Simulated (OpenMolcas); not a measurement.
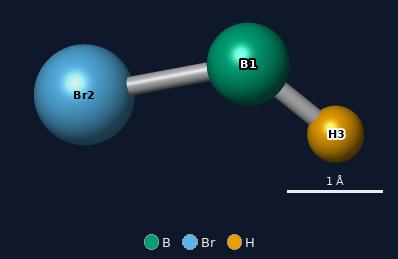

Fig. 1: The structure as given in the input (ball-and-stick view, seen at a tilt; atoms are numbered from 1 in the order of the input).

**Single-point calculation, with input and output: BHBr**

- system: BHBr, multiplicity 2, SMILES [BH]Br
- method: NEVPT2/ANO-R2, sfX2C (OpenMolcas 26.06)

The geometry comes from this level: PBE0-D4/def2-TZVP.

The input:
```
&gateway
 coord
 3
 angstrom
 B       -0.094500      -0.523000      -0.115700
 Br       1.181000       0.563200       0.709800
 H       -1.097400      -0.105000      -0.607300
 basis
 ANO-R2
 group
 NoSym
 ricd

&seward

&rasscf
 fileorb
 $CurrDir/step2.RasOrb
 spin
 2
 nactel
 11 0 0
 inactive
 15
 ras2
 9
 orblisting
 Nothing
 orbappear
 Compact

&caspt2
 sc-nevpt2
```

Machine: 1 thread of Arm Neoverse V2, 24 GiB of memory available, shared host.

Launch command:
```bash
export MOLCAS_MEM=1860
pymolcas step3.input > step3.log
```

The program's output:
```
--- Start Module: gateway ---

                                              &GATEWAY

                       available to each process: 1.9 GB of memory, 1 thread

++    Symmetry information:
      ---------------------

                    Character Table for C1

                             E
                    a        1  x, y, xy, Rz, z, xz, Ry, yz, Rx, I
--

++    Basis set information:
      ----------------------

      Basis set label: B.ANO-R...4S4P2D1F.

      Electronic valence basis set:
      ------------------
      Associated Effective Charge   5.000000 au
      Associated Actual Charge      5.000000 au
      Nuclear Model: Finite nucleus - Gaussian distribution
        Gaussian exponent, Xi/bohr**(-2):  7.11787E+08

      Shell  nPrim  nBasis  Cartesian Spherical Contaminant
         s      12       4        X
         p       7       4        X
         d       3       2                 X
         f       2       1                 X

      Basis set label: BR.ANO-R...6S5P4D2F1G.

      Electronic valence basis set:
      ------------------
      Associated Effective Charge  35.000000 au
      Associated Actual Charge     35.000000 au
      Nuclear Model: Finite nucleus - Gaussian distribution
        Gaussian exponent, Xi/bohr**(-2):  2.43055E+08

      Shell  nPrim  nBasis  Cartesian Spherical Contaminant
         s      21       6        X
         p      15       5        X
         d       9       4                 X
         f       7       2                 X
         g       5       1                 X

      Basis set label: H.ANO-R...3S2P1D.

      Electronic valence basis set:
      ------------------
      Associated Effective Charge   1.000000 au
      Associated Actual Charge      1.000000 au
      Nuclear Model: Finite nucleus - Gaussian distribution
        Gaussian exponent, Xi/bohr**(-2):  2.12482E+09

      Shell  nPrim  nBasis  Cartesian Spherical Contaminant
         s       7       3        X
         p       4       2        X
         d       2       1                 X
--

++    Molecular structure info:
      -------------------------

                    ************************************************
                    **** Cartesian Coordinates / bohr, angstrom ****
                    ************************************************

     Center  Label                x              y              z                     x              y              z
        1      B1              -0.178579      -0.988327      -0.218641             -0.094500      -0.523000      -0.115700
        2      BR2              2.231767       1.064294       1.341328              1.181000       0.563200       0.709800
        3      H3              -2.073785      -0.198421      -1.147631             -1.097400      -0.105000      -0.607300

                    ***************************************
                    *    InterNuclear Distances / bohr    *
                    ***************************************

               1 B1            2 BR2           3 H3
    1 B1       0.000000
    2 BR2      3.529380        0.000000
    3 H3       2.253615        5.130998        0.000000

                    *******************************************
                    *    InterNuclear Distances / angstrom    *
                    *******************************************

               1 B1            2 BR2           3 H3
    1 B1       0.000000
    2 BR2      1.867667        0.000000
    3 H3       1.192562        2.715207        0.000000
--

            Nuclear Potential Energy             58.62372834 au

--- Stop Module: gateway /rc=_RC_ALL_IS_WELL_ ---
--- Module gateway spent 5 seconds ---

--- Start Module: seward ---

                                              &SEWARD

                       available to each process: 1.9 GB of memory, 1 thread

               SEWARD will generate:
                  Multipole Moment integrals up to order  2
                  Kinetic Energy integrals
                  Nuclear Attraction integrals (finite nuclei - Gaussian type)
                  One-Electron Hamiltonian integrals
                  Velocity integrals
                  Relativistic X2C integrals
                  Orbital angular momentum around (  1.8922   0.8018   1.1249 )
                  Velocity quadrupole around (  1.8922   0.8018   1.1249 )
                  Atomic mean-field integrals
                  RI decomposed two-electron repulsion integrals stored Cholesky style
                   - acCD auxiliary basis
                   - CD Threshold:   1.00E-04

                   Integrals are discarded if absolute value <: 1.00E-14
                   Integral cutoff threshold is set to       <: 1.00E-16

            Nuclear Potential Energy             58.62372834 au

      Basis set specifications :
      Symmetry species         a
      Basis functions          111

--- Stop Module: seward /rc=_RC_ALL_IS_WELL_ ---
--- Module seward spent 4 seconds ---

--- Start Module: rasscf ---

                                              &RASSCF

                       available to each process: 1.9 GB of memory, 1 thread

      Header of the ONEINT file:
      --------------------------

      OrdInt status: non-squared

      Cartesian coordinates in angstrom:
      -----------------------------------------------------
      No.  Label        X            Y            Z
      -----------------------------------------------------
       1   B1        -0.09450000  -0.52300000  -0.11570000
       2   BR2        1.18100000   0.56320000   0.70980000
       3   H3        -1.09740000  -0.10500000  -0.60730000
      -----------------------------------------------------
      Nuclear repulsion energy =   58.62372834

++    Wave function specifications:
      -----------------------------

      Number of closed shell electrons          30
      Number of electrons in active shells      11
      Max number of holes in RAS1 space          0
      Max nr of electrons in RAS3 space          0
      Number of inactive orbitals               15
      Number of active orbitals                  9
      Number of secondary orbitals              87
      Spin quantum number                      0.5
      State symmetry                             1
--

++    Orbital specifications:
      -----------------------

      Symmetry species                           1
                                                 a
      Frozen orbitals                            0
      Inactive orbitals                         15
      Active orbitals                            9
      RAS1 orbitals                              0
      RAS2 orbitals                              9
      RAS3 orbitals                              0
      Secondary orbitals                        87
      Deleted orbitals                           0
      Number of basis functions                111
--

++    CI expansion specifications:
      ----------------------------

      Number of CSFs                          6048
      Number of determinants                 10584
      Number of root(s) required                 1
      Root chosen for geometry opt.              1
      CI root used                               1

      highest root included in the CI            1
      max. size of the explicit Hamiltonian    200
--

++    Optimization specifications:
      ----------------------------

      RASSCF algorithm: LK RI/DF
      Maximum number of macro iterations       200
      Maximum number of SX iterations          100
      Threshold for RASSCF energy            1.000E-08
      Threshold for max MO rotation          1.000E-01
      Threshold for max BLB element          1.000E-04
      Level shift parameter                  5.000E-01
      Make Quasi-Newton update
--

      The MO-coefficients are taken from the file:
      step2.RasOrb
      Title: RASSCF average (pseudo-natural) orbitals

      Total molecular charge    0.00

      ************************************************************************************************************************
      *                                            Wave function control section                                             *
      ************************************************************************************************************************

                                         RASSCF iterations: Energy and convergence statistics
                                         ----------------------------------------------------

          iter iter root      energy       change     param      element    value   shift minimum  type update hh:mm:ss
 Nr of preliminary CI iterations:   4
      Total energies have been shifted. Add                -2000.00 au
        1   1    4    1  -629.80644242    0.00E+00  -3.90E-04   21  64 1 -4.72E-05   0.27   0.00    SX    NO    0:00:00
        2   1    4    1  -629.80644253   -1.12E-07* -1.87E-04   18  51 1 -2.23E-05   0.27   0.00    SX    NO    0:00:00
        3   1    3    1  -629.80644255   -1.35E-08* -9.90E-05   18  51 1 -1.06E-05   0.27   0.00    SX    NO    0:00:00
        4   6    4    1  -629.80644568   -3.13E-06* -1.84E-04   19  51 1 -3.80E-05   0.27   0.00    SX    NO    0:00:00
        5   3    4    1  -629.80644574   -5.99E-08* -2.23E-04    7  77 1  2.98E-05   0.27   1.27    QN   YES    0:00:00
        6   3    3    1  -629.80644576   -1.71E-08* -8.97E-05    7  77 1 -1.79E-05   0.27   1.09    QN   YES    0:00:00
        7   1    3    1  -629.80644575    7.31E-09   2.39E-05   19  47 1  4.30E-06   0.27   0.06    QN   YES    0:00:00
      Convergence after  7 iterations
        8   2    3    1  -629.80644575   -1.22E-09   2.39E-05   12 104 1 -2.84E-06   0.27   0.06    QN   YES    0:00:00

      ************************************************************************************************************************
                                                      Wave function printout:
                       occupation of active orbitals, and spin coupling of open shells (u,d: Spin up or down)
      ************************************************************************************************************************

      Note: transformation to natural orbitals
      has been made, which may change the order of the CSFs.

      printout of CI-coefficients larger than  0.05 for root  1
      energy=   -2629.806446
      conf/sym  111111111     Coeff  Weight
             1  22222u000   0.98170 0.96373
            86  22220u200   0.06019 0.00362
           191  22202u020   0.07150 0.00511
           282  22022u002   0.07118 0.00507
           390  222uuudd0   0.06458 0.00417

      Natural orbitals and occupation numbers for root  1
      sym 1:   1.998856   1.995794   1.982694   1.970462   1.980549   1.002472   0.023785   0.027385   0.018004

      ************************************************************************************************************************
      *                                                    Final results                                                     *
      ************************************************************************************************************************

++    Final optimization conditions:
      ------------------------------

      Average CI energy                           -2629.80644575
      RASSCF energy for state  1                  -2629.80644575
      Super-CI energy                                -0.00000000
      RASSCF energy change                            0.00000000
      Max change in MO coefficients               2.621E-05
      Max non-diagonal density matrix element     2.388E-05
      Maximum BLB matrix element                 -2.844E-06
      (orbital pair  12, 104 in symmetry   1)
      Norm of electronic gradient            1.231E-05
--

      Final state energy(ies):
      ------------------------

::    RASSCF root number  1 Total energy:  -2629.80644575
      Von Neumann Entropy (Root   1) =  0.77282

      Mulliken population analysis for root number:  1
      -----------------------------------------------

++    Molecular charges:
      ------------------

      Mulliken charges per centre
      ---------------------------

                B1      BR2     H3
      Total    5.1821 35.0181  0.7998

      N-E     -0.1821 -0.0181  0.2002

      Total electronic charge=   41.000000

      Total            charge=   -0.000000
--

      Expectation values of various properties for root number:  1
      -----------------------------------------------------------

++    Molecular properties:
      ---------------------

      Charge (e):
                      =   -0.0000
      Dipole Moment (debye):
      Origin of the operator (angstrom)=    1.0013    0.4243    0.5953
                   X= -2.7850E-01               Y=  3.2071E-01               Z= -1.1119E-01           Total=  4.3907E-01
      Quadrupole Moment (debye*angstrom):
      Origin of the operator (angstrom)=    1.0013    0.4243    0.5953
                  XX= -2.4038E+01              XY=  5.2111E-01              XZ=  6.4919E-02              YY= -2.6456E+01
                  YZ= -1.6894E-02              ZZ= -2.4005E+01
      In traceless form (debye*angstrom)
                  XX=  1.1927E+00              XY=  7.8166E-01              XZ=  9.7378E-02              YY= -2.4340E+00
                  YZ= -2.5341E-02              ZZ=  1.2412E+00
--

      Mulliken spin population analysis for root number:  1
      ---------------------------------------------------

++    Molecular charges:
      ------------------

      Mulliken spin population per centre
      ---------------------------

                B1      BR2     H3
      Total    0.9236  0.0483  0.0281

      Total electronic spin=    1.000000
--

      LoProp population analysis for root number:  1
      -----------------------------------------------

++    LoProp analysis:
      ----------------

++    Static properties:
      ------------------

      LoProp Charges per center

                   B1       BR2      H3
      Nuclear      5.0000  35.0000   1.0000
      Electronic  -5.2179 -34.9267  -0.8554

      Total       -0.2179   0.0733   0.1446
--

      Natural Bond Order analysis for root number:  1

++    Natural Bond Order analysis
      ---------------------------
      Based on LoProp computed density
      -------------------------------------------------------------------------------------
      Atom A       Atom B       Bond Order
        B1           H3             0.780
      -------------------------------------------------------------------------------------
      NBO located      1.561 electrons involved in    1 bonds.
      NBO located      0.997 non-bonded electrons on atom B1
      NBO located      1.005 non-bonded electrons on atom BR2
      NBO located      0.996 non-bonded electrons on atom BR2
      NBO located      0.999 non-bonded electrons on atom BR2
      NBO located      1.000 non-bonded electrons on atom BR2
      NBO located      1.000 non-bonded electrons on atom BR2
      NBO located      1.000 non-bonded electrons on atom BR2
      NBO located      1.000 non-bonded electrons on atom BR2
      NBO located      1.000 non-bonded electrons on atom BR2
      NBO located      1.000 non-bonded electrons on atom BR2
      NBO located      1.000 non-bonded electrons on atom BR2
      NBO located      1.000 non-bonded electrons on atom BR2
      NBO located      1.000 non-bonded electrons on atom BR2
      NBO located      1.000 non-bonded electrons on atom BR2
      NBO located      1.000 non-bonded electrons on atom BR2
      NBO located      1.000 non-bonded electrons on atom BR2
      The remaining    3.737 electrons are to be considered as diffuse
--

--

      Average orbitals are written to the RASORB file
      Natural orbitals for root   1 are written to the RASORB.1 file
      Spin density orbitals for root   1 are written to the SPDORB.1 file

--- Stop Module: rasscf /rc=_RC_ALL_IS_WELL_ ---
--- Module rasscf spent 6 seconds ---

--- Start Module: caspt2 ---

                                              &CASPT2

                       available to each process: 1.9 GB of memory, 1 thread

++    Wave function specifications:
      -----------------------------

      Number of closed shell electrons           0
      Number of electrons in active shells      11
      Max number of holes in RAS1 space          0
      Max number of electrons in RAS3 space      0
      Number of inactive orbitals                0
      Number of active orbitals                  9
      Number of secondary orbitals              87
      Spin quantum number                      0.5
      State symmetry                             1
      Number of CSFs                          6048
      Number of CASSCF root(s) available         1
      NEVPT2 state passed to geometry opt.       1
      A file JOBMIX will be created
      This is a CASSCF or RASSCF reference function
--

++    Orbital specifications:
      -----------------------

      Symmetry species                           1
                                                 a
      Frozen orbitals                           15
      Inactive orbitals                          0
      Active orbitals                            9
      Secondary orbitals                        87
      Deleted orbitals                           0
      Number of basis functions                111
--

++    NEVPT2 specifications:
      ----------------------

      Type of calculation                        SS-NEVPT2
      Internal contraction for energies          partially and strongly contracted
                                                 (PC-NEVPT2 and SC-NEVPT2)
      Denominator threshold for SC-NEVPT2        1.00E-09
      Fock operator                              state-specific
      0th-order Hamiltonian                      DYALL
      IPEA shift                                 0.00
      Real shift                                 0.00
      Imaginary shift                            0.00
      The input orbitals will be transformed to quasi-canonical
--

--------------------------------------------------------------------------------
 Estimated memory requirements:
  POLY3 :                  1098890
  RHS:                      631384
  SIGMA :                   939040
  PRPCTL:                        0
 Available workspace:    232449512

++ NEVPT2 computation for group   1

********************************************************************************
 Multi-State initialization phase begins for group   1
--------------------------------------------------------------------------------
********************************************************************************
 Compute H0 matrices for state    1
--------------------------------------------------------------------------------
--------------------------------------------------------------------------------
 H0 matrices have been computed.

********************************************************************************
  NEVPT2 EQUATION SOLUTION
--------------------------------------------------------------------------------

  Total nr of NEVPT2 parameters:
   Before reduction:      370359
   After  reduction:      370359

 Variance of |WF0>:       0.6944686109
-----------------------------------------------------------------------------------------------------------------------------

  FINAL PC-NEVPT2 RESULT:

      Reference energy:       -2629.8064457525
      E2 (Non-variational):      -0.1825437831
      E2 (Variational):          -0.1825437831
      Total energy:           -2629.9889895356
      Residual norm:              0.0000000000
      Reference weight:           0.94096

      Contributions to the PC-NEVPT2 correlation energy
      Active & Virtual Only:         -0.1825437831
      One Inactive Excited:           0.0000000000
      Two Inactive Excited:           0.0000000000

  FINAL SC-NEVPT2 RESULT:

      Reference energy:       -2629.8064457525
      E2 (Non-variational):      -0.1794107836
      E2 (Variational):          -0.1794107836
      Total energy:           -2629.9858565360
      Residual norm:              0.0000000000
      Reference weight:           0.94488

      Contributions to the SC-NEVPT2 correlation energy
      Active & Virtual only:         -0.1794107836
      One Inactive Excited:           0.0000000000
      Two Inactive Excited:           0.0000000000

   (Skip denominator check etc. with SC-NEVPT2 wavefunction)

   (Skipping property calculation,
    use PROP keyword to activate)
--

  Total SC-NEVPT2 energies:
::    SC-NEVPT2 Root  1     Total energy:  -2629.98585654

  A NEW JOBIPH FILE NAMED 'JOBMIX' IS PREPARED.
********************************************************************************
--- Stop Module: caspt2 /rc=_RC_ALL_IS_WELL_ ---
--- Module caspt2 spent 4 seconds ---

.##################.
.# Happy landing! #.
.##################.

    Timing: Wall=20.62 User=19.32 System=1.19
```

Key numbers:

| quantity | value |
| --- | --- |
| outcome | converged |
| total energy | −2629.985857 hartree |
| basis functions | 111 |
| wall time | 21 s |
| peak memory | 0.17 GiB |
